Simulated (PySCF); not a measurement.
Input

```
{"job": {"kind": "sp", "xc": "B3LYP", "basis": "ma-def2-SVP", "d3": "d3bj", "grid": 2}, "charge": 1, "multiplicity": 4}
Ni     0.015566    -0.003490    -0.016905
F      0.012139    -0.001562     1.657968
F      0.018451    -0.005139    -1.691780
```

Command:

```sh
OMP_NUM_THREADS=1 python redox_run.py task.json out
```

Geometry: BP86-D3(BJ)/def2-SVP.

These are results of DFT single point, gas phase, functional B3LYP (PySCF 2.14.0, density-fitted response routines), not measurements.

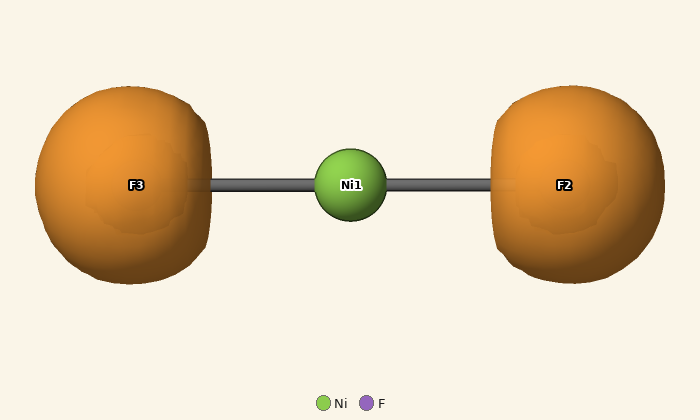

F$_{2}$Ni (charge +1, quartet). Isosurface of the electron localisation function at 0.75 (orange), seen from one side. Core shells and regions of very low density are left out.

Identify the bonds, lone pairs and shells in this picture.

Answer. The ELF exceeds this value in two regions wrapped around F (the valence shell of each).

Values along some short contacts:
Ni–F (1.67 Å): the ELF peaks at about 0.85 in the valence shell of F, 0.5 Å from its nucleus, and is about 0.15 at the midpoint.

The PySCF run behind this (3 atoms in its input) took 47 s (wall time) on one thread of Arm Neoverse N1, with a peak memory of 0.33 GiB. The host was shared with other jobs, which can slow a run.
